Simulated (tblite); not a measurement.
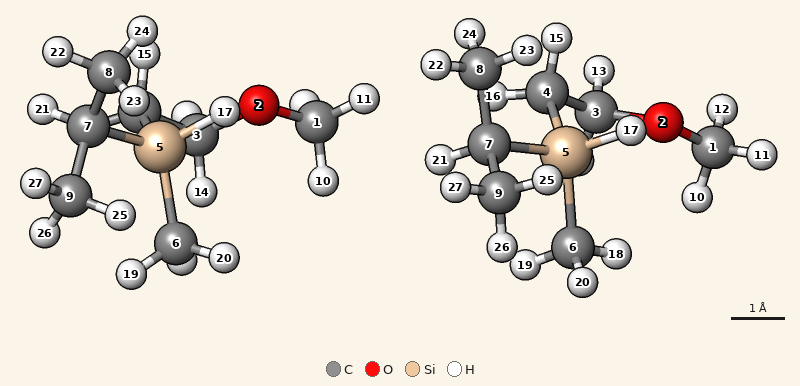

Two geometries of C7H18OSi, drawn at one scale. One is the start of a relaxation, the other its converged end. Style: ball-and-stick. Shown from a free direction.

Computed with tblite 0.8.0, GFN2-xTB geometry optimisation, gas phase. 

Q: Which of the two is the end point?

A: The right one is the relaxed one. Over 200 geometry steps the energy falls by 16.3 kcal/mol. The atom that moves furthest after the best rigid fit is H24 (1.68 Å). Largest moves by element: H 1.68 Å, C 0.78 Å, O 0.38 Å, Si 0.16 Å. Near-neighbour distances that change, for instance: Si5–C7 1.858 → 1.920 Å, C8–H22 1.126 → 1.090 Å, C4–Si5 1.877 → 1.911 Å, Si5–C6 1.870 → 1.904 Å. Bond angles that change, for instance: H25–C9–H26 114.4° → 108.3°, C7–C8–H22 105.1° → 110.7°, H11–C1–H12 114.8° → 109.5°. Among other motions, groups turn about Si5–C7 by about 50°, Si5–C6 by about 45°, C7–C8 by about 25°. The run took 3.7 s on 1 thread of Arm Neoverse N1, on a shared host.
